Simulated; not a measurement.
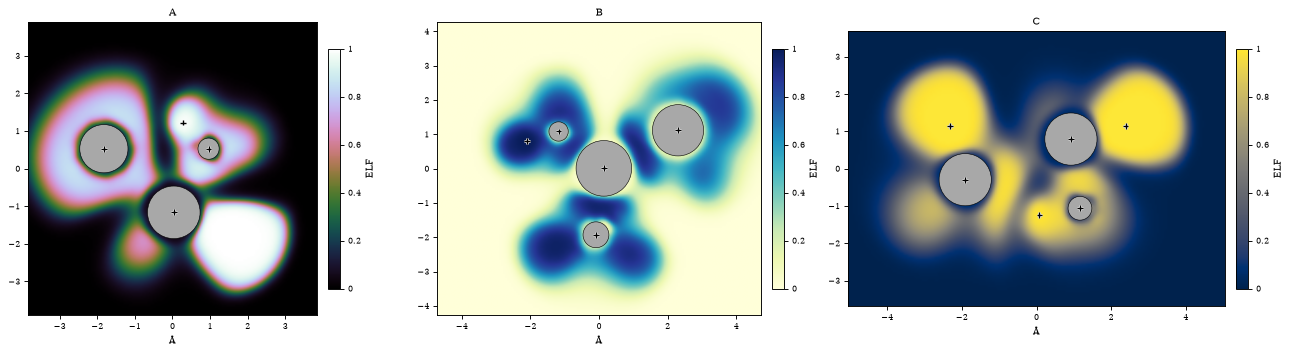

The ELF of 3 systems, each on a plane through atoms (crosses mark nuclei in the plane; grey discs cover the cores).

All numbers below come from RKS PBE0-D4/def2-TZVPP.

System 1: CH$_{6}$AlAsO···H$_{2}$, the plane of atoms C3, Al1 and As6. The product side of a reaction path; geometry: PBE0-D4/def2-TZVP.

```json
{"atom": "Al", "x (Å)": "0.0248", "y (Å)": "-0.1104", "z (Å)": "0.4254"}
{"atom": "H", "x (Å)": "-2.0575", "y (Å)": "-0.0340", "z (Å)": "-1.2950"}
{"atom": "C", "x (Å)": "0.6614", "y (Å)": "1.3729", "z (Å)": "-0.6696"}
{"atom": "O", "x (Å)": "-0.9138", "y (Å)": "0.1291", "z (Å)": "1.8261"}
{"atom": "H", "x (Å)": "-2.3812", "y (Å)": "-0.2232", "z (Å)": "-0.6456"}
{"atom": "As", "x (Å)": "0.5306", "y (Å)": "-2.4439", "z (Å)": "-0.0231"}
{"atom": "H", "x (Å)": "0.0061", "y (Å)": "2.2465", "z (Å)": "-0.6121"}
{"atom": "H", "x (Å)": "0.7514", "y (Å)": "1.0843", "z (Å)": "-1.7210"}
{"atom": "H", "x (Å)": "1.6578", "y (Å)": "1.6887", "z (Å)": "-0.3424"}
{"atom": "H", "x (Å)": "-1.1977", "y (Å)": "0.9898", "z (Å)": "2.1297"}
{"atom": "H", "x (Å)": "0.9854", "y (Å)": "-2.6301", "z (Å)": "1.4177"}
{"atom": "H", "x (Å)": "1.9327", "y (Å)": "-2.0697", "z (Å)": "-0.4901"}
```

System 2: BrH$_{5}$OSi, the plane of atoms O2, Si1 and Br7. A transition-state structure; geometry: PBE0-D4/def2-TZVP.

```xyz
8

Si   -0.2694   -0.1500   -0.6991
O     0.4238   -0.3284    1.0925
H    -1.0022   -1.4129   -0.3149
H     0.7662   -0.6039   -1.6449
H    -1.3971    0.6350   -1.2551
H     0.7522    0.5615    1.3597
Br    0.8756    2.0495   -0.2832
H    -0.1492   -0.7509    1.7449
```

System 3: H$_{6}$NSi···H$_{3}$Si, the plane of atoms N2, Si1 and H4. A transition-state structure; geometry: PBE0-D4/def2-TZVP.

```json
{"atom": "Si", "x (Å)": "-1.2236", "y (Å)": "0.2698", "z (Å)": "0.5205"}
{"atom": "N", "x (Å)": "-0.0766", "y (Å)": "-1.0723", "z (Å)": "1.1348"}
{"atom": "H", "x (Å)": "-1.8202", "y (Å)": "-0.0681", "z (Å)": "-0.7826"}
{"atom": "H", "x (Å)": "-2.2886", "y (Å)": "0.0392", "z (Å)": "1.5538"}
{"atom": "H", "x (Å)": "-0.7127", "y (Å)": "1.6331", "z (Å)": "0.7492"}
{"atom": "H", "x (Å)": "0.6641", "y (Å)": "-0.8452", "z (Å)": "0.3521"}
{"atom": "Si", "x (Å)": "1.1876", "y (Å)": "0.5020", "z (Å)": "-1.3091"}
{"atom": "H", "x (Å)": "0.2869", "y (Å)": "-0.9147", "z (Å)": "2.0731"}
{"atom": "H", "x (Å)": "-0.4607", "y (Å)": "-2.0145", "z (Å)": "1.0788"}
{"atom": "H", "x (Å)": "2.3577", "y (Å)": "1.3562", "z (Å)": "-0.8956"}
{"atom": "H", "x (Å)": "1.7599", "y (Å)": "-0.3606", "z (Å)": "-2.4034"}
{"atom": "H", "x (Å)": "0.3262", "y (Å)": "1.4754", "z (Å)": "-2.0719"}
```

> Match each panel to its system.

Panel A is system 2, BrH$_{5}$OSi: the plane holds Si, O, H and Br. Si–O (1.93 Å): the ELF peaks at about 0.90 in the valence shell of O, 0.6 Å from its nucleus, and is about 0.65 at the midpoint. Panel B is system 1, CH$_{6}$AlAsO···H$_{2}$: the plane holds Al, C, O, As and H. Al–O (1.70 Å): the ELF peaks at about 0.90 in the valence shell of O, 0.6 Å from its nucleus, and is about 0.50 at the midpoint. Panel C is system 3, H$_{6}$NSi···H$_{3}$Si: the plane holds Si, N and H. Si7···H6 (2.20 Å): the ELF peaks at about 0.95 between the atoms.

Timing: 3 timed runs behind this (PBE0-D4/def2-TZVPP; inputs of 8 to 12 atoms) needed 1.9 to 2.7 s of wall time each, on 4 to 8 threads of Arm Neoverse V1 or Arm Neoverse V2. Launch command of the longest: `dft run in.yaml --threads 4 --pin off --events-out ev --progress --plain --max-ram 9574MiB`. The hosts were shared with other jobs. The program was a development build.
